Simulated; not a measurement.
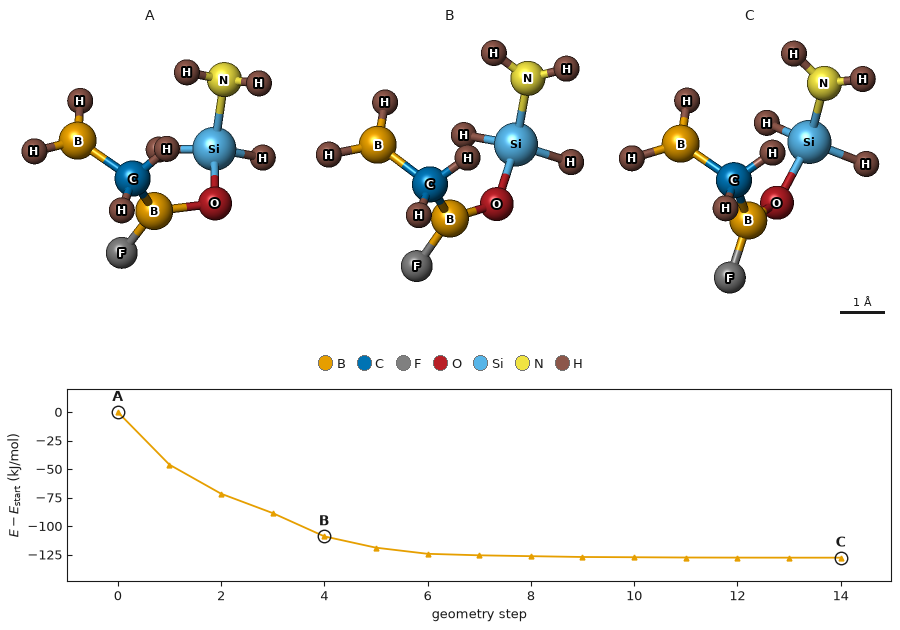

Frames of a relaxation of CH$_{8}$B$_{2}$FNOSi, marked on the history of the run. Style: ball-and-stick. Shown from a free direction.

The run prepares the start of a later molecular dynamics calculation, from a guessed geometry.

Computed with an electronic-structure code, RKS PBE/6-31G.

Input file:
```yaml
crystal:
  periodic: [false, false, false]
  atoms:
    - { symbol: B, position_ang: [-0.8983, -2.0066, 0.4602] }
    - { symbol: C, position_ang: [0.2638, -1.5564, -0.4912] }
    - { symbol: B, position_ang: [-0.1314, -0.2421, -1.3306] }
    - { symbol: F, position_ang: [-1.1185, -0.2651, -2.2659] }
    - { symbol: O, position_ang: [0.7715, 0.9268, -1.2728] }
    - { symbol: Si, position_ang: [0.0943, 1.9943, -0.0627] }
    - { symbol: "N", position_ang: [0.8088, 1.5908, 1.5486] }
    - { symbol: H, position_ang: [-1.4372, -2.9918, 0.3039] }
    - { symbol: H, position_ang: [-1.3179, -1.2076, 1.3347] }
    - { symbol: H, position_ang: [0.484, -2.3803, -1.1735] }
    - { symbol: H, position_ang: [1.1564, -1.3665, 0.154] }
    - { symbol: H, position_ang: [0.4621, 3.3741, -0.3829] }
    - { symbol: H, position_ang: [-1.4245, 1.9085, -0.0255] }
    - { symbol: H, position_ang: [0.4471, 0.6323, 1.801] }
    - { symbol: H, position_ang: [1.818, 1.5389, 1.4321] }
basis:
  gaussian: { orbitals: "6-31G" }
hamiltonian:
  xc: pbe
relax:
  f_tol: 0.02
  max_steps: 40
scf:
  lower_state_search: "off"
```

Launched with:
```bash
dft run input.yaml --threads 2 --pin off --max-ram 3072MiB --backend cpu --events-out ev --progress --plain --runs-dir out
```

Question: What happens along the run?

Answer: The atom that moves furthest after the best rigid fit is O5 (1.04 Å). Largest moves by element: O 1.04 Å, F 0.97 Å, H 0.72 Å, B 0.29 Å, Si 0.21 Å, N 0.19 Å. Some distances before and after: B3–Si6 2.581 → 2.957 Å, B3–O5 1.478 → 1.362 Å, B1–H8 1.134 → 1.206 Å, Si6–N7 1.808 → 1.757 Å. Among the angles between lasting bonds that change: B3–O5–Si6 105.8° → 142.5°, Si6–N7–H14 106.3° → 122.6°, Si6–N7–H15 107.5° → 122.6°. Among other motions, groups turn about B3–O5 by about 90°, O5–Si6 by about 75°, C2–B3 by about 40°. After 14 geometry steps the energy has fallen by 127.6 kJ/mol. Largest force component: 3.2 eV/Å at the start, 0.018 eV/Å at the end. From step 0 to 4: H14 moves most (0.56 Å), energy −108.9 kJ/mol. From step 4 to 14: F4 moves most (0.60 Å), energy −18.7 kJ/mol.

Limits of the set-up: the basis has no polarisation functions, which atoms past neon need.

Cost: the PBE/6-31G relaxation behind this (15 atoms in its input) took 84 s of wall time on 2 threads of Arm Neoverse N1, with a peak memory of 0.21 GiB. The host was shared, and the program was a development build.
